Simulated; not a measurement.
# Ca2SeBr6 (element-swapped structure): how the settings move a single-point run

Aim: see which settings change the result for Ca2SeBr6 (element-swapped structure), by how much, and at what cost.

Program: an electronic-structure code. Level of theory: reference: DFT r2SCAN, plane waves, PAW, scalar-relativistic, no spin polarisation. These are calculated values, not measurements.

### 1 The system as given

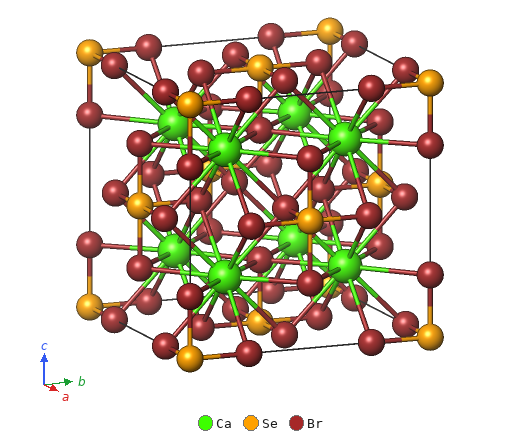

Start, viewed slightly off an axis; calcium green, selenium orange, bromine red. Atoms on the faces are drawn again on the opposite ones. The cell drawn here is the conventional one, which holds 4 of the cells typed in the input.

As a file:

```
CELL_PARAMETERS angstrom
0.00000 5.08914 5.08914
5.08914 0.00000 5.08914
5.08914 5.08914 0.00000
ATOMIC_POSITIONS crystal
Ca 0.25000 0.25000 0.25000
Ca 0.75000 0.75000 0.75000
Se 0.00000 0.00000 0.00000
Br 0.75500 0.24500 0.24500
Br 0.24500 0.75500 0.24500
Br 0.24500 0.75500 0.75500
Br 0.75500 0.24500 0.75500
Br 0.24500 0.24500 0.75500
Br 0.75500 0.75500 0.24500
```

### 2 Reference

Input file input.yaml:

```yaml
crystal:
  lattice:
    - [0.0, 5.089138, 5.089138]
    - [5.089138, 0.0, 5.089138]
    - [5.089138, 5.089138, 0.0]
  atoms:
    - { symbol: Ca, position: [0.25, 0.25, 0.25] }
    - { symbol: Ca, position: [0.75, 0.75, 0.75] }
    - { symbol: Se, position: [0.0, 0.0, 0.0] }
    - { symbol: Br, position: [0.755, 0.245, 0.245] }
    - { symbol: Br, position: [0.245, 0.755, 0.245] }
    - { symbol: Br, position: [0.245, 0.755, 0.755] }
    - { symbol: Br, position: [0.755, 0.245, 0.755] }
    - { symbol: Br, position: [0.245, 0.245, 0.755] }
    - { symbol: Br, position: [0.755, 0.755, 0.245] }
  symmetry: { tolerance: 0.0003 }
kpoints:
  mp_grid: { grid: [3, 3, 3], shift: [0, 0, 0] }
magnetization:
  spin_polarized: false
scf:
  occupations: { method: fermi_dirac }
hamiltonian:
  pseudopotentials: { kind: paw }
  xc: r2scan
basis:
  ecutwfc: 500
output:
  forces: true
  stress: true
  eigenvalues: true
  write_density: true
  write_potential: true
  elf: true
  volumetric_format: npy
```

The run is started by

```sh
$ dft run input.yaml --threads 1 --pin off --max-ram 2560MiB --backend cpu --events-out ev --progress --plain --runs-dir out
```

Log, shortened:

```text
Warning: RAYON_NUM_THREADS=1 ignored (pool sized by the plan → 1); use --threads N
[...]
Pseudopotentials: kind: paw
Pseudopotential: Ca, paw, valence charge 10, recommended cutoff 500 eV (meta_gga), Ca.paw
Pseudopotential: Se, paw, valence charge 16, recommended cutoff 500 eV (meta_gga), Se.paw
Pseudopotential: Br, paw, valence charge 7, recommended cutoff 500 eV (meta_gga), Br.paw
Functional definition: r2SCAN
[...]
Crystal: 9 atoms, lattice volume = 263.610 Å³
Basis set: ecut = 500 eV, 6735 PW (Γ), exchange–correlation on 216×216×216 points (64 copies of the dense FFT grid, shifted against one another)
Bands: 48, of which v1, the nominal top of the filled ones, is band 39 counted from 1 (38 counted from 0)
Symmetry: 48 space group operations
Space group: Fm-3m (ITA 225), of the structure as read, at distance tolerance 1.9e-3 Å
k-points: 4 of 27
[...]
SCF iter   1: F=—  HF=-25885.423609 eV  |F-HF|=—  |Δ(HF+E_count)|=         —  Δρ=9.57e-3  dr2=8.34e-1  dr2_τ=3.93e-2  ethr=1.77e-3  ⟨swp⟩=11.5  Hψ=1058  notcnv=0
[...]
SCF iter  10: F=-25885.251581 eV  HF=-25885.251581 eV  |F-HF|=2.55e-8  |Δ(HF+E_count)|=   6.59e-9  Δρ=1.83e-6  dr2=2.97e-8  dr2_τ=3.12e-10  ethr=1.28e-10  ⟨swp⟩=11.0  Hψ=1531  notcnv=0
[...]
SCF converged after 10 iterations
Free energy (F): -25885.251581 eV
[...]
E sigma→0 (E₀):  -25885.155614 eV
Entropy (-TS):   -0.191935 eV (-21.326 meV/atom)
Fermi energy:    7.530600 eV
[...]
--- Forces (eV/Å), atoms counted from 1 ---
  atom   1  Ca     0.00000000     0.00000000     0.00000000
  atom   2  Ca     0.00000000    -0.00000000     0.00000000
  atom   3  Se     0.00000000    -0.00000000    -0.00000000
  atom   4  Br     2.39447445     0.00000000     0.00000000
  atom   5  Br     0.00000000     2.39447445    -0.00000000
  atom   6  Br    -2.39447445    -0.00000000    -0.00000000
  atom   7  Br    -0.00000000    -2.39447445     0.00000000
  atom   8  Br    -0.00000000     0.00000000     2.39447445
[...]
--- Stress (GPa, compression-positive) ---
        4.106756      -0.000000      -0.000000
       -0.000000       4.106756       0.000000
        0.000000      -0.000000       4.106756
  P = ⅓ Tr σ = 4.1068 GPa (41.068 kbar)
--- Band table (eV) ---
[...]
```

Wall time 5.4 s (1 thread of AMD EPYC 9R45 (Zen 5), shared host); peak memory 1.2 GiB.

### 3 Variant: mp_grid.shift [0.5, 0.5, 0.5], occupations.method cold, occupations.width 0.2, scf.algorithm direct_min

Edit input.yaml of step 2 so:

```diff
@@ -17,3 +17,3 @@
 kpoints:
-  mp_grid: { grid: [3, 3, 3], shift: [0, 0, 0] }
+  mp_grid: { grid: [3, 3, 3], shift: [0.5, 0.5, 0.5] }
 magnetization:
@@ -21,3 +21,4 @@
 scf:
-  occupations: { method: fermi_dirac }
+  occupations: { method: cold, width: 0.2 }
+  algorithm: direct_min
 hamiltonian:
```

The run is started by

```sh
$ dft run input.yaml --threads 1 --pin off --max-ram 2560MiB --backend cpu --events-out ev --progress --plain --runs-dir out
```

Log, shortened:

```text
Warning: crystal.symmetry: narrowed to the stabiliser of the k-point mesh — unitary ops 48 → 12; excluded 36 operations that carry a point of the 3×3×3 mesh (shift [0.5, 0.5, 0.5]) off the mesh (the run samples exactly the mesh kpoints.mp_grid names, as under crystal.symmetry.detect: [...]
Warning: RAYON_NUM_THREADS=1 ignored (pool sized by the plan → 1); use --threads N
[...]
[... 5 set-up lines as earlier in the session ...]
[...]
Crystal: 9 atoms, lattice volume = 263.610 Å³
Basis set: ecut = 500 eV, 6735 PW (Γ), exchange–correlation on 216×216×216 points (64 copies of the dense FFT grid, shifted against one another)
Bands: 48, of which v1, the nominal top of the filled ones, is band 39 counted from 1 (38 counted from 0)
Symmetry: 12 space group operations
[...]
SCF converged after 14 iterations
Stability not checked: this state was not tested for a lower state beside it, because cold or Methfessel-Paxton smearing, or corrected tetrahedra, fill the levels in a way that the test cannot read (fill_not_monotonic; see scf.lower_state_search)
Free energy (F): -25885.169813 eV
[...]
E sigma→0 (E₀):  -25885.167459 eV
Entropy (-TS):   -0.007060 eV (-0.784 meV/atom)
Fermi energy:    7.538505 eV
[...]
--- Forces (eV/Å), atoms counted from 1 ---
  atom   1  Ca     0.00808712     0.00808712     0.00808712
  atom   2  Ca    -0.00808712    -0.00808712    -0.00808712
  atom   3  Se     0.00000000    -0.00000000     0.00000000
  atom   4  Br     2.43505409    -0.02936695    -0.02936695
  atom   5  Br    -0.02936695     2.43505409    -0.02936695
  atom   6  Br    -2.43505409     0.02936695     0.02936695
  atom   7  Br     0.02936695    -2.43505409     0.02936695
  atom   8  Br    -0.02936695    -0.02936695     2.43505409
[...]
--- Stress (GPa, compression-positive) ---
        4.115378       0.025204       0.025204
        0.025204       4.115378       0.025204
        0.025204       0.025204       4.115378
  P = ⅓ Tr σ = 4.1154 GPa (41.154 kbar)
--- Band table (eV; the first three rows and the last of 6) ---
[...]
```

Wall time 28 s (1 thread of AMD EPYC 9R45 (Zen 5), shared host); peak memory 1.3 GiB.

Changing the k-point mesh, smearing and solver moves the energy by -1.3 meV/atom (σ→0 values), and the largest force goes from 2.39 to 2.44 eV/Å. Cost: 14 SCF cycles against 10, 28 s against 5.4 s.

### 4 Changing settings: n_extra_bands 32

Edit input.yaml of step 2 so:

```diff
@@ -22,2 +22,3 @@
   occupations: { method: fermi_dirac }
+  n_extra_bands: 32
 hamiltonian:
@@ -31,5 +32 @@
   eigenvalues: true
-  write_density: true
-  write_potential: true
-  elf: true
-  volumetric_format: npy
```

The run is started by

```sh
$ dft run input.yaml --threads 1 --pin off --max-ram 2560MiB --backend cpu --events-out ev --progress --plain --runs-dir out
```

Log, shortened:

```text
Warning: RAYON_NUM_THREADS=1 ignored (pool sized by the plan → 1); use --threads N
scf.n_extra_bands = 32 over 39 filled bands (N_el = 78.0): the run solves 71 bands
[...]
[... 5 set-up lines as earlier in the session ...]
[...]
Crystal: 9 atoms, lattice volume = 263.610 Å³
Basis set: ecut = 500 eV, 6735 PW (Γ), exchange–correlation on 216×216×216 points (64 copies of the dense FFT grid, shifted against one another)
Bands: 71, of which v1, the nominal top of the filled ones, is band 39 counted from 1 (38 counted from 0)
[... 1 set-up line as earlier in the session ...]
[...]
SCF converged after 10 iterations
Free energy (F): -25885.251581 eV
[...]
E sigma→0 (E₀):  -25885.155610 eV
Entropy (-TS):   -0.191942 eV (-21.327 meV/atom)
Fermi energy:    7.530597 eV
[...]
--- Forces (eV/Å), atoms counted from 1 ---
  atom   1  Ca    -0.00000000    -0.00000000    -0.00000000
  atom   2  Ca     0.00000000     0.00000000    -0.00000000
  atom   3  Se     0.00000000    -0.00000000    -0.00000000
  atom   4  Br     2.39444105    -0.00000000     0.00000000
  atom   5  Br    -0.00000000     2.39444105     0.00000000
  atom   6  Br    -2.39444105     0.00000000     0.00000000
  atom   7  Br    -0.00000000    -2.39444105    -0.00000000
  atom   8  Br     0.00000000     0.00000000     2.39444105
[...]
--- Stress (GPa, compression-positive) ---
        4.106651       0.000000      -0.000000
        0.000000       4.106651       0.000000
        0.000000       0.000000       4.106651
  P = ⅓ Tr σ = 4.1067 GPa (41.067 kbar)
--- Band table (eV) ---
[...]
```

Wall time 6.3 s (1 thread of AMD EPYC 9R45 (Zen 5), shared host); peak memory 1.2 GiB.

The changed band count doesn't alter the result here (within 0.5 meV/atom).

### 5 Variant: scf.algorithm direct_min

Edit input.yaml of step 2 so:

```diff
@@ -22,2 +22,3 @@
   occupations: { method: fermi_dirac }
+  algorithm: direct_min
 hamiltonian:
@@ -31,5 +32 @@
   eigenvalues: true
-  write_density: true
-  write_potential: true
-  elf: true
-  volumetric_format: npy
```

The run is started by

```sh
$ dft run input.yaml --threads 1 --pin off --max-ram 2560MiB --backend cpu --events-out ev --progress --plain --runs-dir out
```

Log, shortened:

```text
Warning: RAYON_NUM_THREADS=1 ignored (pool sized by the plan → 1); use --threads N
[...]
[... 5 set-up lines as earlier in the session ...]
[...]
Crystal: 9 atoms, lattice volume = 263.610 Å³
Basis set: ecut = 500 eV, 6735 PW (Γ), exchange–correlation on 216×216×216 points (64 copies of the dense FFT grid, shifted against one another)
Bands: 48, of which v1, the nominal top of the filled ones, is band 39 counted from 1 (38 counted from 0)
[... 2 set-up lines as earlier in the session ...]
k-points: 4 of 27
[...]
Free energy (F): -25885.251581 eV
[...]
E sigma→0 (E₀):  -25885.155618 eV
Entropy (-TS):   -0.191926 eV (-21.325 meV/atom)
Fermi energy:    7.530585 eV
[...]
--- Forces (eV/Å), atoms counted from 1 ---
  atom   1  Ca    -0.00000000     0.00000000     0.00000000
  atom   2  Ca    -0.00000000     0.00000000     0.00000000
  atom   3  Se     0.00000000    -0.00000000    -0.00000000
  atom   4  Br     2.39449537    -0.00000000    -0.00000000
  atom   5  Br    -0.00000000     2.39449537     0.00000000
  atom   6  Br    -2.39449537     0.00000000    -0.00000000
  atom   7  Br    -0.00000000    -2.39449537    -0.00000000
  atom   8  Br    -0.00000000    -0.00000000     2.39449537
[...]
--- Stress (GPa, compression-positive) ---
        4.106831       0.000000      -0.000000
        0.000000       4.106831      -0.000000
        0.000000      -0.000000       4.106831
  P = ⅓ Tr σ = 4.1068 GPa (41.068 kbar)
--- Band table (eV) ---
[...]
```

It took 14 s on 1 thread of AMD EPYC 9R45 (Zen 5), shared host; peak memory 1.2 GiB.

Same state: the changed solver leaves the energy within 0.5 meV/atom.

### 6 Variant: xc revpbe

Edit input.yaml of step 2 so:

```diff
@@ -24,3 +24,3 @@
   pseudopotentials: { kind: paw }
-  xc: r2scan
+  xc: revpbe
 basis:
```

The run is started by

```sh
$ dft run input.yaml --threads 1 --pin off --max-ram 2560MiB --backend cpu --events-out ev --progress --plain --runs-dir out
```

Log, shortened:

```text
Warning: RAYON_NUM_THREADS=1 ignored (pool sized by the plan → 1); use --threads N
[...]
[... 1 set-up line as earlier in the session ...]
Pseudopotential: Ca, paw, valence charge 10, recommended cutoff 420 eV (normal), Ca.paw
Pseudopotential: Se, paw, valence charge 16, recommended cutoff 420 eV (normal), Se.paw
Pseudopotential: Br, paw, valence charge 7, recommended cutoff 420 eV (normal), Br.paw
Functional definition: revPBE
[...]
Crystal: 9 atoms, lattice volume = 263.610 Å³
Basis set: ecut = 500 eV, 6735 PW (Γ), exchange–correlation on 108×108×108 points (8 copies of the dense FFT grid, shifted against one another)
Bands: 48, of which v1, the nominal top of the filled ones, is band 39 counted from 1 (38 counted from 0)
[... 2 set-up lines as earlier in the session ...]
k-points: 4 of 27
[...]
SCF converged after 10 iterations
Free energy (F): -25844.563672 eV
[...]
E sigma→0 (E₀):  -25844.458831 eV
Entropy (-TS):   -0.209682 eV (-23.298 meV/atom)
Fermi energy:    7.569161 eV
[...]
--- Forces (eV/Å), atoms counted from 1 ---
  atom   1  Ca    -0.00000000     0.00000000     0.00000000
  atom   2  Ca    -0.00000000     0.00000000    -0.00000000
  atom   3  Se     0.00000000    -0.00000000    -0.00000000
  atom   4  Br     2.30142852    -0.00000000    -0.00000000
  atom   5  Br     0.00000000     2.30142852     0.00000000
  atom   6  Br    -2.30142852     0.00000000     0.00000000
  atom   7  Br     0.00000000    -2.30142852    -0.00000000
  atom   8  Br    -0.00000000     0.00000000     2.30142852
[...]
--- Stress (GPa, compression-positive) ---
        5.783867      -0.000000      -0.000000
        0.000000       5.783867      -0.000000
       -0.000000       0.000000       5.783867
  P = ⅓ Tr σ = 5.7839 GPa (57.839 kbar)
--- Band table (eV) ---
[...]
```

It took 3 s on 1 thread of AMD EPYC 9R45 (Zen 5), shared host; peak memory 0.6 GiB.

Total energies don't compare across a change of functional; the pressure goes from 4.1 to 5.8 GPa and the largest force goes from 2.39 to 2.30 eV/Å. At this fixed cell a higher pressure means that this functional prefers a larger volume than the reference. Cost: 3 s against 5.4 s.

### 7 All runs together

| run | ending | energy change | pressure (GPa) | gap (eV) | force (eV/Å) | cycles | time |
| --- | --- | --- | --- | --- | --- | --- | --- |
| reference | converged | 0 | 4.1 | 0.00 | 2.39 | 10 | 5.4 s |
| 1: mp_grid.shift [0.5, 0.5, 0.5], occupations.method cold, occupations.width 0.2, scf.algorithm direct_min | converged | -1.3 meV/atom (σ→0) | 4.1 | 0.00 | 2.44 | 14 | 28 s |
| 2: n_extra_bands 32 | converged | 0.0 meV/atom | 4.1 | 0.00 | 2.39 | 10 | 6.3 s |
| 3: scf.algorithm direct_min | converged | 0.0 meV/atom | 4.1 | 0.00 | 2.39 | 7 | 14 s |
| 4: xc revpbe | converged | not comparable | 5.8 | 0.00 | 2.30 | 10 | 3 s |

Times don't compare one to one where runs were asked for different outputs or read a saved state (see the inputs); cycles may leave out searches for a lower state.

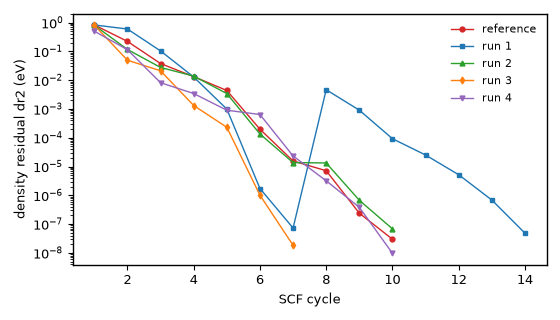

Residual by cycle in the longest SCF loop of each run; runs are numbered as in the table.

**Reading.** The pressure spans 4.1 to 5.8 GPa over the reference and the converged variants that are taken as comparable (the table has all).

Caveats on the reference run: its mesh is coarse for a cell with so small a gap or none; the cell is far from equilibrium (4 GPa, forces up to 2.4 eV/Å), so its values aren't those of the relaxed material; the structure is made up and not relaxed.
